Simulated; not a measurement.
**Atomic calculation for Fl⁴⁺**

- system: the Fl⁴⁺ ion in the configuration [Rn] 5f13 6d10 7s1 (high spin).
- method: scalar-relativistic Kohn-Sham, r2SCAN, spin-polarised, spherical densities, finite nucleus (the in-house radial solver)

**Summary**

- outcome: converged
- total energy: −49230.2196 hartree
- kinetic energy: 66237.9013 hartree
- electron–nucleus energy: −131958.5794 hartree
- Hartree energy: 17193.9639 hartree
- exchange–correlation energy: −703.505315 hartree
- radius at density 0.001 e/bohr³: 3.31 bohr
- SCF iterations: 11
- hardware: 1 CPU thread, shared host

**Input**
```
Z 114
configuration [Rn] 5f13 6d10 7s1
relativity scalar-relativistic
functional r2scan,r2scan
spin polarised
nucleus finite rms 6.1036 fm
c 137.035999084
```

Energies in input and log are in hartree, lengths in bohr (the nuclear radius in fm).

**Log**
```
1s      1   1.0000       -7426.29965128
2s      1   1.0000       -1528.93943432
2p      1   3.0000       -1133.57546942
3s      1   1.0000        -413.91105673
3p      1   3.0000        -308.52313792
3d      1   5.0000        -246.80758203
4s      1   1.0000        -121.14558945
4p      1   3.0000         -87.02074442
4d      1   5.0000         -63.46496116
4f      1   7.0000         -41.97104965
5s      1   1.0000         -33.51999876
5p      1   3.0000         -22.18008640
5d      1   5.0000         -13.49750026
5f      1   7.0000          -5.54478755
6s      1   1.0000          -7.81351385
6p      1   3.0000          -4.59896071
6d      1   5.0000          -2.22029365
7s      1   1.0000          -1.99758317
1s      2   1.0000       -7426.29819656
2s      2   1.0000       -1528.93869268
2p      2   3.0000       -1133.57455411
3s      2   1.0000        -413.89518299
3p      2   3.0000        -308.50464634
3d      2   5.0000        -246.79282107
4s      2   1.0000        -121.13647001
4p      2   3.0000         -87.01555266
4d      2   5.0000         -63.45793898
4f      2   7.0000         -41.95665738
5s      2   1.0000         -33.48329022
5p      2   3.0000         -22.13171233
5d      2   5.0000         -13.44510161
5f      2   6.0000          -5.49536065
6s      2   1.0000          -7.78114833
6p      2   3.0000          -4.57982992
6d      2   5.0000          -2.19103175
7s      2   0.0000          -1.93341291
Etot -49230.21956415794
Ekin 66237.90125964391
Encl -131958.57940547742
Eh 17193.963896799138
Exc -703.5053151235702
err 1.1358313759442685e-05
it 11
```

**Orbitals**

| orbital | occupation | energy (eV) | ⟨r⟩ (bohr) | outer maximum (bohr) |
| --- | --- | --- | --- | --- |
| 1s up | 1 | −202079.9 | 0.009467 | 0.00501 |
| 1s down | 1 | −202079.9 | 0.009467 | 0.00501 |
| 2s up | 1 | −41604.6 | 0.03978 | 0.0331 |
| 2s down | 1 | −41604.5 | 0.03978 | 0.0331 |
| 2p up | 3 | −30846.2 | 0.04059 | 0.0311 |
| 2p down | 3 | −30846.1 | 0.04059 | 0.0311 |
| 3s up | 1 | −11263.1 | 0.1041 | 0.0961 |
| 3s down | 1 | −11262.7 | 0.1041 | 0.0961 |
| 3p up | 3 | −8395.3 | 0.1145 | 0.105 |
| 3p down | 3 | −8394.8 | 0.1145 | 0.105 |
| 3d up | 5 | −6716.0 | 0.1060 | 0.0876 |
| 3d down | 5 | −6715.6 | 0.1060 | 0.0876 |
| 4s up | 1 | −3296.5 | 0.2221 | 0.213 |
| 4s down | 1 | −3296.3 | 0.2221 | 0.213 |
| 4p up | 3 | −2368.0 | 0.2507 | 0.240 |
| 4p down | 3 | −2367.8 | 0.2507 | 0.240 |
| 4d up | 5 | −1727.0 | 0.2593 | 0.243 |
| 4d down | 5 | −1726.8 | 0.2593 | 0.243 |
| 4f up | 7 | −1142.1 | 0.2458 | 0.205 |
| 4f down | 7 | −1141.7 | 0.2458 | 0.205 |
| 5s up | 1 | −912.126 | 0.4382 | 0.425 |
| 5s down | 1 | −911.127 | 0.4380 | 0.425 |
| 5p up | 3 | −603.551 | 0.5079 | 0.489 |
| 5p down | 3 | −602.235 | 0.5077 | 0.489 |
| 5d up | 5 | −367.286 | 0.5698 | 0.536 |
| 5d down | 5 | −365.860 | 0.5698 | 0.536 |
| 6s up | 1 | −212.617 | 0.8782 | 0.832 |
| 6s down | 1 | −211.736 | 0.8795 | 0.833 |
| 5f up | 7 | −150.881 | 0.6644 | 0.585 |
| 5f down | 6 | −149.536 | 0.6652 | 0.585 |
| 6p up | 3 | −125.144 | 1.090 | 1.01 |
| 6p down | 3 | −124.624 | 1.089 | 1.01 |
| 6d up | 5 | −60.417 | 1.435 | 1.26 |
| 6d down | 5 | −59.621 | 1.425 | 1.25 |
| 7s up | 1 | −54.357 | 1.923 | 1.78 |
| 7s down | 0 | −52.611 | 1.926 | 1.78 |

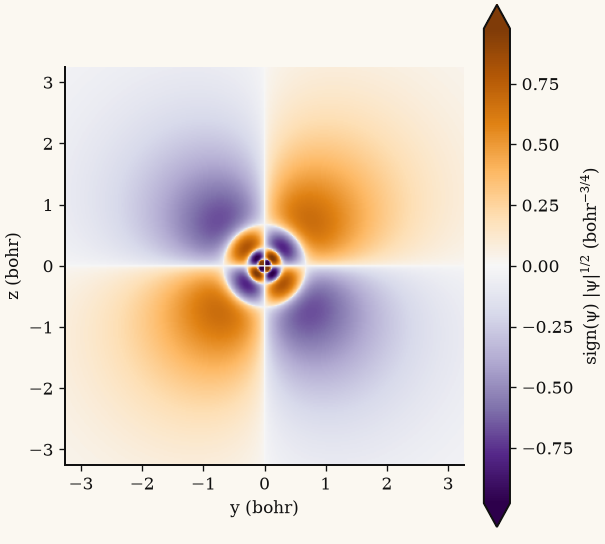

Figure 1. One occupied orbital of up spin is shown. In the yz plane through the nucleus, the colour gives the signed square root of ψ. The radial function comes from the spherical calculation and is multiplied by a real spherical harmonic; the overall sign is chosen so that the largest lobe of P(r) is positive; at the scalar-relativistic level it is the large component. It is 6d(yz) of up spin. It has the nodal planes xy and xz and 3 radial nodes, at r = 0.116, 0.293 and 0.677 bohr. The outermost maximum of P² lies at 1.26 bohr, ⟨r⟩ = 1.43 bohr, 90 % of the charge lies within 2.09 bohr, and the eigenvalue is −60.4 eV, with 5 electrons in the shell for this spin.

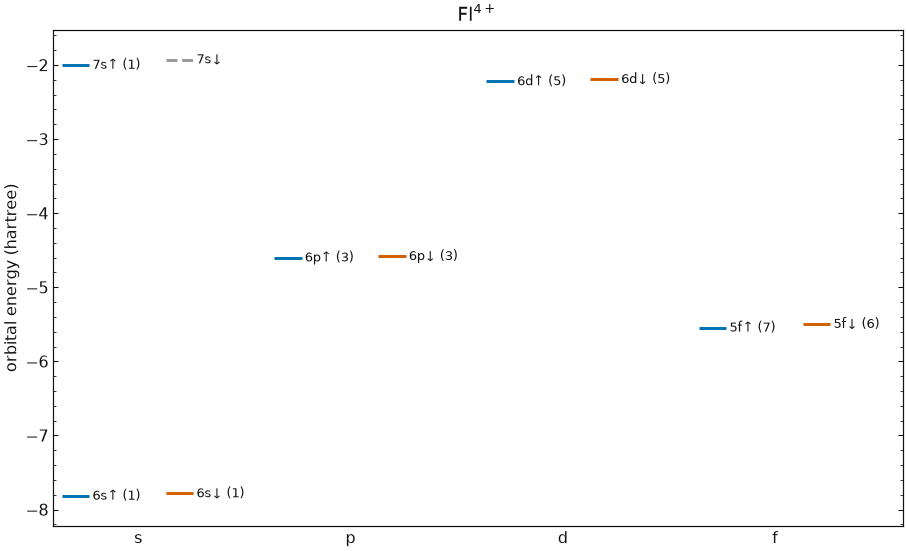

Figure 2. The outer levels are drawn by angular momentum (occupations in brackets, up spins at the left of each column and down spins at the right, empty levels dashed). The highest occupied level is 7s up at −2.00 hartree. The highest 5 occupied levels, from the top down, are 7s up (−2.00 hartree), 6d down (−2.19 hartree), 6d up (−2.22 hartree), 6p down (−4.58 hartree), 6p up (−4.60 hartree). The lowest empty level drawn is 7s down at −1.93 hartree. The largest exchange splitting (down less up) among the shells drawn in both spins is that of 7s, 0.0642 hartree. The open 5f shell lies under a filled one.

Timing: the run behind this took 0.42 s of wall time on one thread (processor not recorded).
